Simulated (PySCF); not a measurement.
```xyz
6
charge 0, multiplicity 1
C    -0.5491   -0.4535    0.3113
C     0.3901    0.3593   -0.1275
F     0.9171    1.3174    0.6183
Br    1.1377    0.3156   -1.8452
H    -0.9141   -0.3448    1.3241
H    -0.9528   -1.2222   -0.3287
```

Describe the molecule in this file.

Formula C2H2BrF. SMILES: `C=C(F)Br`. It has no ring. Among its groups: alkene, C–F bond, C–Br bond. The point group is Cs. All atoms lie on one plane. Coordination: 2 C trigonal planar.

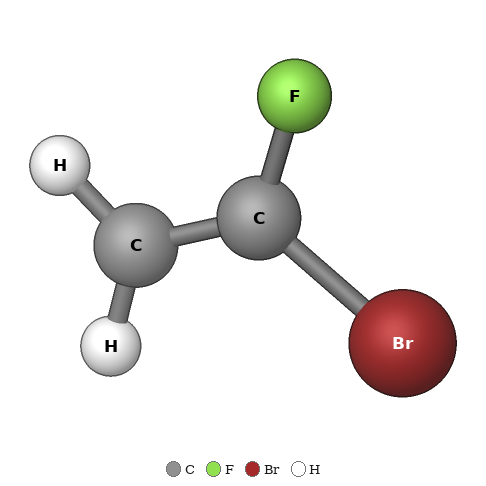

Source: calculation with PySCF.

Cost: the KT3/pcSseg-2 NMR shielding run behind this (6 atoms in its input) took 19 s of wall time on one thread of Arm Neoverse V1, with a peak memory of 0.64 GiB. The host was shared with other jobs, which can slow a run.
